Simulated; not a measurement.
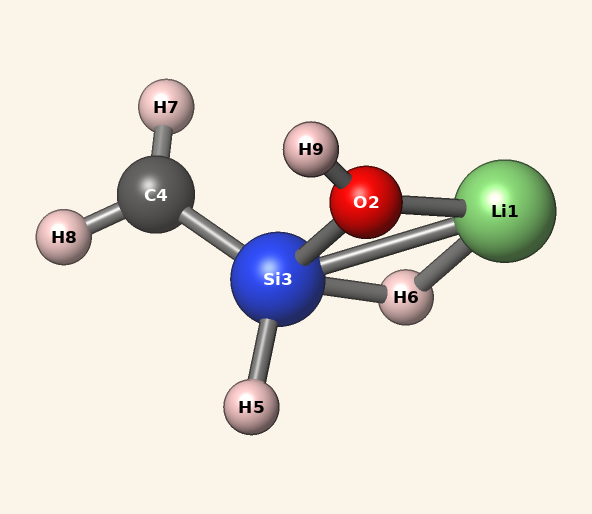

The computed structure is the end point of a PBE0-D4/def2-TZVP optimisation. No frequency run is at hand to confirm it as a minimum.

Give the bond lengths.

| bond | length (Å) |
| --- | --- |
| Li1–O2 | 1.749 |
| Li1–Si3 | 2.545 |
| Li1–H6 | 1.782 |
| O2–Si3 | 1.768 |
| O2–H9 | 0.961 |
| Si3–C4 | 1.716 |
| Si3–H5 | 1.485 |
| Si3–H6 | 1.583 |
| C4–H7 | 1.084 |
| C4–H8 | 1.084 |

Timing: the PBE0-D4/def2-TZVP run behind this (9 atoms in its input) took 26 s (wall time) on 2 threads of Arm Neoverse V2. The host was shared with other jobs. The program was a development build.
